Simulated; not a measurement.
# How the atoms sit in BaPbO₃

BaPbO₃, tetragonal, space group I4/mcm (No. 140), a = 5.990 Å and c = 17.437 Å. The picture shows the structure after relaxing cell and atoms with PBEsol.

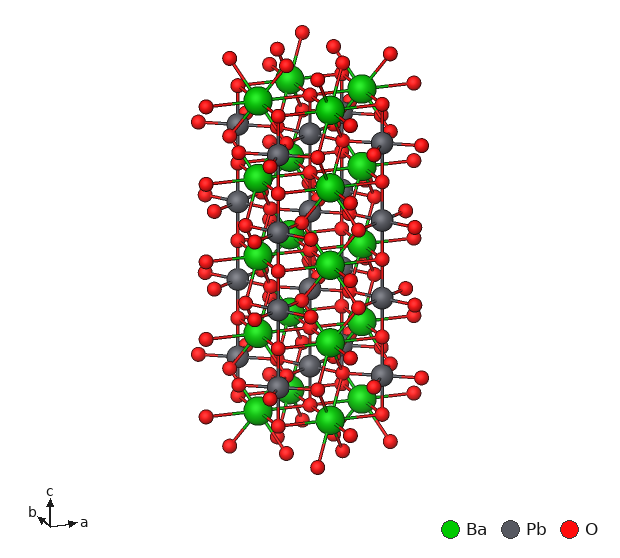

Atoms beyond the cell are drawn where they complete the neighbours of those inside.

**How many O atoms surround each Ba, and how far away?** Eight O, 2.74–2.99 Å away.

**By how many O atoms is Pb surrounded, and in which shape?** Six O, at the corners of an octahedron, 2.17–2.18 Å away.

This arrangement was built for the calculation; it isn't taken from a measured crystal.

Run time: 2.7 min on 4 threads of Arm Neoverse V1, shared host (cell relaxation, PBEsol, BaPbO3, 20 atoms, k-mesh 6×6×6, cutoff 420 eV).
